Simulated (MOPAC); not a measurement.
Run report: C₂H₃B, property calculation

- system: C₂H₃B (BH2(CCH))
- method: PM6-DH+, closed shell, dispersion DH+, COSMO solvent dichloromethane (MOPAC 23.2.5)

The geometry comes from this level: GFN2-xTB.

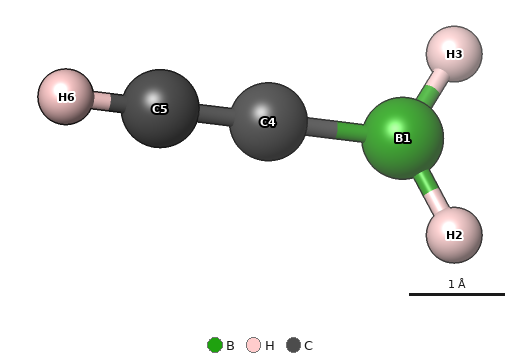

Fig. 1: The structure (ball-and-stick view, seen at an oblique angle; atoms are numbered from 1 in the order of the input).

## The input (input.mop)
```
DISP SINGLET VECTORS LOCALIZE 1SCF EPS=8.93 PL PM6-DH+ THREADS=1 AUX(PRECISION=6)


B   0.56800 1  0.98160 1  0.00540 1
H   1.73370 1  0.97200 1  0.10030 1
H  -0.02110 1  1.98820 1 -0.08590 1
C  -0.18170 1 -0.31380 1 -0.00050 1
C  -0.78490 1 -1.35920 1 -0.00690 1
H  -1.31400 1 -2.26870 1 -0.01240 1
```

## File mol.sdf
```

     RDKit          3D

  6  5  0  0  0  0  0  0  0  0999 V2000
    0.5680    0.9816    0.0054 B   0  0  0  0  0  0  0  0  0  0  0  0
    1.7337    0.9720    0.1003 H   0  0  0  0  0  0  0  0  0  0  0  0
   -0.0211    1.9882   -0.0859 H   0  0  0  0  0  0  0  0  0  0  0  0
   -0.1817   -0.3138   -0.0005 C   0  0  0  0  0  0  0  0  0  0  0  0
   -0.7849   -1.3592   -0.0069 C   0  0  0  0  0  0  0  0  0  0  0  0
   -1.3140   -2.2687   -0.0124 H   0  0  0  0  0  0  0  0  0  0  0  0
  2  1  1  0
  3  1  1  0
  4  1  1  0
  5  4  3  0
  6  5  1  0
M  END
$$$$
```

Machine: 1 thread of Intel Xeon (Sapphire Rapids), 128 GiB of memory available, shared host.

Launch command:
```bash
obabel mol.sdf -omop -xk "DISP SINGLET VECTORS LOCALIZE 1SCF EPS=8.93 PL PM6-DH+ THREADS=1 AUX(PRECISION=6)" -O input.mop
mopac input.mop
```

## Log
```
MOPAC v23.2.5
PM6-DH+ CALCULATION RESULTS

 *  PM6-DH+    - CORRECT DISPERSION AND HYDROGEN BOND TERMS USING PM6-DH+
 *  SINGLET    - SPIN STATE DEFINED AS A SINGLET
 *  EPS=8.93   - USE COSMO IMPLICIT SOLVATION MODEL
 *  1SCF       - DO 1 SCF AND THEN STOP
 *  THREADS=1  - MULTI-THREADING NOT USED
 *  AUX        - OUTPUT AUXILIARY INFORMATION
 *  VECTORS    - FINAL EIGENVECTORS TO BE PRINTED
 *  DISP       - PRINT DISPERSION AND HYDROGEN BOND ENERGIES
 *  LOCALIZE   - LOCALIZED ORBITALS TO BE PRINTED
 *  PL         - MONITOR CONVERGENCE IN DENSITY MATRIX
DISP SINGLET VECTORS LOCALIZE 1SCF EPS=8.93 PL PM6-DH+ THREADS=1 AUX(PRECISION=6)

   ATOM   CHEMICAL          X               Y               Z
  NUMBER   SYMBOL      (ANGSTROMS)     (ANGSTROMS)     (ANGSTROMS)

     1       B          0.56800000  *   0.98160000  *   0.00540000  *
     2       H          1.73370000  *   0.97200000  *   0.10030000  *
     3       H         -0.02110000  *   1.98820000  *  -0.08590000  *
     4       C         -0.18170000  *  -0.31380000  *  -0.00050000  *
     5       C         -0.78490000  *  -1.35920000  *  -0.00690000  *
     6       H         -1.31400000  *  -2.26870000  *  -0.01240000  *

          CARTESIAN COORDINATES

    NO.       ATOM           X           Y           Z

     1         B          0.5680      0.9816      0.0054
     2         H          1.7337      0.9720      0.1003
     3         H         -0.0211      1.9882     -0.0859
     4         C         -0.1817     -0.3138     -0.0005
     5         C         -0.7849     -1.3592     -0.0069
     6         H         -1.3140     -2.2687     -0.0124

 "Third-Generation Hydrogen-Bonding Corrections for Semiempirical QM Methods and Force Fields"

           Empirical Formula: C2 H3 B  =     6 atoms

      MOLECULAR POINT GROUP   :   C2v

 SINGLET STATE CALCULATION

      RHF CALCULATION, NO. OF DOUBLY OCCUPIED LEVELS = 7

 ITERATION   1 PLS= 0.100E+01 0.000E+00 ENERGY     2497.665629 DELTAE 2397.6656288
 ITERATION   2 PLS= 0.764E+00 0.000E+00 ENERGY       81.688024 DELTAE-2415.9776049
 ITERATION   3 PLS= 0.335E-01 0.000E+00 ENERGY       76.749445 DELTAE   -4.9385787
 ITERATION   4 PLS= 0.235E-01 0.000E+00 ENERGY       69.015867 DELTAE   -7.7335777
 ITERATION   5 PLS= 0.120E-01 0.000E+00 ENERGY       72.374961 DELTAE    3.3590936
 ITERATION   6 PLS= 0.640E-02 0.000E+00 ENERGY       72.330437 DELTAE   -0.0445237
 ITERATION   7 PLS= 0.367E-02 0.000E+00 ENERGY       72.278758 DELTAE   -0.0516796
 ITERATION   8 PLS= 0.841E-03 0.000E+00 ENERGY       72.312510 DELTAE    0.0337527
 ITERATION   9 PLS= 0.392E-03 0.000E+00 ENERGY       72.312324 DELTAE   -0.0001864
 ITERATION  10 PLS= 0.192E-03 0.000E+00 ENERGY       72.312206 DELTAE   -0.0001177
 ITERATION   1 PLS= 0.114E-04 0.000E+00 ENERGY       71.479200 DELTAE  -28.5208001
 ITERATION   2 PLS= 0.773E-02 0.000E+00 ENERGY       71.441725 DELTAE   -0.0374751
 ITERATION   3 PLS= 0.267E-02 0.000E+00 ENERGY       71.437390 DELTAE   -0.0043347
 ITERATION   4 PLS= 0.108E-02 0.000E+00 ENERGY       71.435678 DELTAE   -0.0017121
 ITERATION   5 PLS= 0.119E-03 0.000E+00 ENERGY       71.436357 DELTAE    0.0006793

 -------------------------------------------------------------------------------
 DISP SINGLET VECTORS LOCALIZE 1SCF EPS=8.93 PL PM6-DH+ THREADS=1 AUX(PRECISION=6)

     1SCF WAS SPECIFIED, SO BFGS WAS NOT USED
     SCF FIELD WAS ACHIEVED

                              PM6-DH+ CALCULATION

          FINAL HEAT OF FORMATION =         71.43635 KCAL/MOL =     298.88969 KJ/MOL

          TOTAL ENERGY            =      -7807.84850 KCAL/MOL = ELECTRONIC ENERGY + CORE-CORE REPULSION + SOLVATION ENERGY
          ENERGY OF ATOMS         =       7867.43520 KCAL/MOL
                              SUM =         59.58671 KCAL/MOL
          DISPERSION ENERGY       =         -0.15036 KCAL/MOL
                              SUM =         59.43635 KCAL/MOL = FINAL HEAT OF FORMATION

     *    WARNING - An energy term is incorrect or missing!

     *    FINAL HEAT OF FORMATION     =     71.43635 KCAL/MOL
     *    SUM OF CONTRIBUTIONS TO HoF =     59.43635 KCAL/MOL
     *                     DIFFERENCE =     12.00000 KCAL/MOL

          VAN DER WAALS AREA      =         88.37 SQUARE ANGSTROMS

          TOTAL ENERGY            =       -338.58036 EV
          ELECTRONIC ENERGY       =       -393.77198 EV
          CORE-CORE REPULSION     =         55.19163 EV

          DIELECTRIC ENERGY       =         -0.04001 EV
          COSMO AREA              =         88.37 SQUARE ANGSTROMS
          COSMO VOLUME            =         70.18 CUBIC ANGSTROMS

          IONIZATION POTENTIAL    =         10.569370 EV
          HOMO LUMO ENERGIES (EV) =        -10.569 -0.590
          NO. OF FILLED LEVELS    =          7
          MOLECULAR WEIGHT        =         37.8557         POINT GROUP:  C2v

          MOLECULAR DIMENSIONS (Angstroms)

            Atom       Atom       Distance
            H     6    H     2     4.45009
            H     3    H     2     1.98218
            C     4    H     2     0.00163

          SCF CALCULATIONS        =          2

          WALL-CLOCK TIME         =      0.020 SECONDS
          COMPUTATION TIME        =      0.007 SECONDS

   ATOM   CHEMICAL          X               Y               Z
  NUMBER   SYMBOL      (ANGSTROMS)     (ANGSTROMS)     (ANGSTROMS)

     1       B          0.56800000  *   0.98160000  *   0.00540000  *
     2       H          1.73370000  *   0.97200000  *   0.10030000  *
     3       H         -0.02110000  *   1.98820000  *  -0.08590000  *
     4       C         -0.18170000  *  -0.31380000  *  -0.00050000  *
     5       C         -0.78490000  *  -1.35920000  *  -0.00690000  *
     6       H         -1.31400000  *  -2.26870000  *  -0.01240000  *

                             CARTESIAN COORDINATES

   1    B        0.568000000     0.981600000     0.005400000
   2    H        1.733700000     0.972000000     0.100300000
   3    H       -0.021100000     1.988200000    -0.085900000
   4    C       -0.181700000    -0.313800000    -0.000500000
   5    C       -0.784900000    -1.359200000    -0.006900000
   6    H       -1.314000000    -2.268700000    -0.012400000

           Empirical Formula: C2 H3 B  =     6 atoms

      MOLECULAR POINT GROUP   :   C2v

                EIGENVECTORS

   Root No.       1         2         3         4         5         6         7         8

                 1 a1      2 a1      3 a1      4 a1      1 b2      1 b1      2 b2      2 b1

               -26.313   -19.992   -16.904   -13.102   -12.889   -11.674   -10.569    -0.590

  S   B    1    0.1325    0.5010    0.5028    0.1717   -0.0015    0.0002    0.0001    0.0001
  Px  B    1   -0.0652   -0.0763    0.0582    0.2910    0.4667   -0.0161   -0.3560   -0.0703
  Py  B    1   -0.1128   -0.1320    0.1008    0.4924   -0.2768    0.0085    0.2058    0.0372
  Pz  B    1   -0.0006   -0.0007    0.0003    0.0025    0.0498    0.1980   -0.0378    0.8662
  S   H    2    0.0273    0.1913    0.2867    0.3202    0.3726    0.0001   -0.3469    0.0000
  S   H    3    0.0273    0.1913    0.2868    0.3131   -0.3788    0.0001    0.3468   -0.0000
  S   C    4    0.6123    0.3779   -0.1118   -0.2538    0.0021    0.0004   -0.0003    0.0000
  Px  C    4   -0.1375    0.1821    0.1291   -0.2464    0.4352   -0.0584    0.4079   -0.0151
  Py  C    4   -0.2385    0.3145    0.2240   -0.4364   -0.2459    0.0298   -0.2354    0.0078
  Pz  C    4   -0.0016    0.0016    0.0011   -0.0020    0.0460    0.7130    0.0433    0.1849
  S   C    5    0.6416   -0.3720    0.1855    0.0318    0.0003   -0.0001    0.0009    0.0002
  Px  C    5    0.1255    0.1639   -0.2610    0.1479    0.3524   -0.0548    0.5206    0.0374
  Py  C    5    0.2177    0.2826   -0.4503    0.2471   -0.2077    0.0276   -0.3019   -0.0188
  Pz  C    5    0.0013    0.0016   -0.0029    0.0020    0.0376    0.6664    0.0552   -0.4552
  S   H    6    0.1962   -0.3643    0.4296   -0.2081    0.0020    0.0001   -0.0001   -0.0001

   Root No.       9        10        11        12        13        14        15

                 3 b2      3 b1      5 a1      6 a1      7 a1      4 b2      8 a1

                 1.641     2.217     2.784     5.043     5.851     6.078     6.996

  S   B    1   -0.0002   -0.0010    0.6429    0.1880    0.0241    0.0003   -0.0047
  Px  B    1    0.0229    0.0368   -0.1465    0.3457   -0.1128    0.6287   -0.0347
  Py  B    1   -0.0130   -0.0188   -0.2531    0.5989   -0.1941   -0.3635   -0.0607
  Pz  B    1    0.0024   -0.4496   -0.0018    0.0024   -0.0008    0.0667   -0.0003
  S   H    2   -0.1228    0.0006   -0.3536   -0.3854    0.0786   -0.4730    0.0117
  S   H    3    0.1230    0.0005   -0.3536   -0.3863    0.0779    0.4724    0.0120
  S   C    4    0.0001    0.0007   -0.3458    0.2548    0.0637    0.0005   -0.4657
  Px  C    4    0.6135   -0.0547   -0.1655    0.0913   -0.1871   -0.1148    0.2190
  Py  C    4   -0.3551    0.0285   -0.2865    0.1580   -0.3226    0.0662    0.3799
  Pz  C    4    0.0651    0.6702   -0.0004    0.0007   -0.0018   -0.0122    0.0023
  S   C    5   -0.0013    0.0000    0.0691   -0.1438   -0.5607   -0.0005    0.2732
  Px  C    5   -0.5857    0.0479   -0.0044    0.0497    0.1048    0.0516    0.3260
  Py  C    5    0.3398   -0.0243   -0.0066    0.0848    0.1774   -0.0300    0.5638
  Pz  C    5   -0.0623   -0.5834   -0.0010    0.0006    0.0009    0.0055    0.0035
  S   H    6    0.0013    0.0001   -0.1313    0.2453    0.6609    0.0004    0.2947

              NET ATOMIC CHARGES AND DIPOLE CONTRIBUTIONS

  ATOM NO.   TYPE          CHARGE      No. of ELECS.   s-Pop       p-Pop
    1          B           0.122398        2.8776     1.10160     1.77601
    2          H           0.037469        0.9625     0.96253
    3          H           0.037386        0.9626     0.96261
    4          C          -0.217221        4.2172     1.18915     3.02807
    5          C          -0.182035        4.1820     1.17100     3.01104
    6          H           0.202005        0.7980     0.79800
 DIPOLE           X         Y         Z       TOTAL
 POINT-CHG.     0.243     0.424     0.000     0.488
 HYBRID        -0.371    -0.639    -0.002     0.739
 SUM           -0.128    -0.216    -0.002     0.251

          ATOMIC ORBITAL ELECTRON POPULATIONS

     Atom    s        px        py        pz
    1  B   1.10160   0.88600   0.80374   0.08627
    2  H   0.96253
    3  H   0.96261
    4  C   1.18915   0.97711   1.02635   1.02462
    5  C   1.17100   1.06172   1.05221   0.89710
    6  H   0.79800

          NUMBER OF ITERATIONS =   5
          LOCALIZATION VALUE =   3.497288024

 NUMBER OF CENTERS  LMO ENERGY     COMPOSITION OF ORBITALS
                                   (AS PERCENT OF THE LMO)

  1    2.0094        -23.88678   C  5 50.71   C  4 49.05
  2    1.9288        -18.85710   C  5 60.09   H  6 39.67
  3    1.8870        -17.47780   C  4 62.86   B  1 36.72
  4    2.0266        -14.01454   B  1 51.42   H  2 47.85
  5    2.0267        -14.01280   B  1 51.42   H  3 47.86
  6    2.1510        -11.67436   C  4 51.26   C  5 44.79   B  1  3.95
  7    2.0021        -11.52033   C  5 52.89   C  4 46.88

                     LOCALIZED ORBITALS

    ROOT NO.    1           2           3           4           5           6

           -23.88678   -18.85710   -17.47780   -14.01454   -14.01280   -11.67436

  S  B   1  -0.02732     0.02311     0.33580     0.46735     0.46726    -0.00001
 PX  B   1   0.01097    -0.01486    -0.25265     0.54145    -0.29093    -0.01605
 PY  B   1   0.01893    -0.02565    -0.43659    -0.02448     0.45751     0.00853
 PZ  B   1  -0.00003    -0.00008    -0.00185     0.04497    -0.04333     0.19802

  S  H   2   0.01125    -0.00489    -0.03168     0.69176    -0.03043    -0.00000

  S  H   3   0.01130    -0.00490    -0.03168    -0.03041     0.69179     0.00002

  S  C   4   0.49085    -0.02911     0.59356    -0.01556    -0.01559     0.00032
 PX  C   4  -0.24969    -0.00440     0.26324     0.05016    -0.05069    -0.05820
 PY  C   4  -0.43263    -0.00721     0.45492    -0.02966     0.02878     0.02953
 PZ  C   4  -0.00261    -0.00003     0.00245     0.00531    -0.00538     0.71298

  S  C   5   0.52193     0.55875    -0.02727     0.00840     0.00856    -0.00012
 PX  C   5   0.24239    -0.26955     0.00780    -0.04074     0.04625    -0.05446
 PY  C   5   0.41941    -0.46479     0.01331     0.03001    -0.02041     0.02752
 PZ  C   5   0.00254    -0.00280     0.00006    -0.00454     0.00469     0.66644

  S  H   6  -0.03157     0.62986     0.03528    -0.00370    -0.00381     0.00005

    ROOT NO.    7

           -11.52033

  S  B   1   0.00005
 PX  B   1   0.02728
 PY  B   1  -0.01586
 PZ  B   1   0.00283

  S  H   2  -0.02584

  S  H   3   0.02582

  S  C   4  -0.00063
 PX  C   4   0.59029
 PY  C   4  -0.34122
 PZ  C   4   0.06235

  S  C   5   0.00099
 PX  C   5   0.62658
 PY  C   5  -0.36320
 PZ  C   5   0.06619

  S  H   6  -0.00027

          BONDING CONTRIBUTION OF EACH M.O.

  1.9965  1.9118  1.8548  1.9925  1.9925  2.1404  1.9740 -0.5646 -2.0111 -1.5758
 -2.0424 -1.8648 -1.9548 -1.8962 -1.9529

 *                    *
 * JOB ENDED NORMALLY *
 *                    *

 TOTAL JOB TIME:             0.03 SECONDS

 == MOPAC DONE ==
```

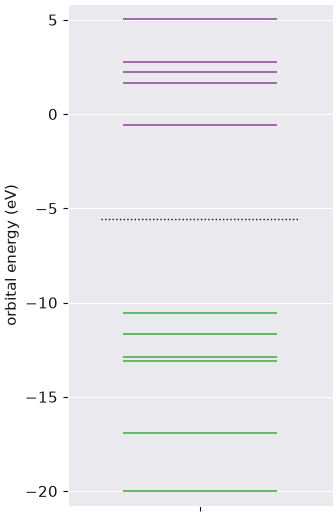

Fig. 2: Orbital energies near the frontier; the dotted line parts filled from empty levels, and levels within 0.02 eV of each other stand side by side. Highest filled −10.57 eV, lowest empty −0.59 eV, 9.98 eV apart.

## Key numbers

```csv
quantity,value
outcome,converged
total energy,−12.442599 hartree
dispersion energy,−0.000240 hartree
heat of formation,71.44 kcal/mol
basis functions,15
HOMO,−10.57 eV
LUMO,−0.59 eV
dipole moment,0.25 D
peak memory,0.071 GiB
```

MOPAC's energies along a path are heats of formation.
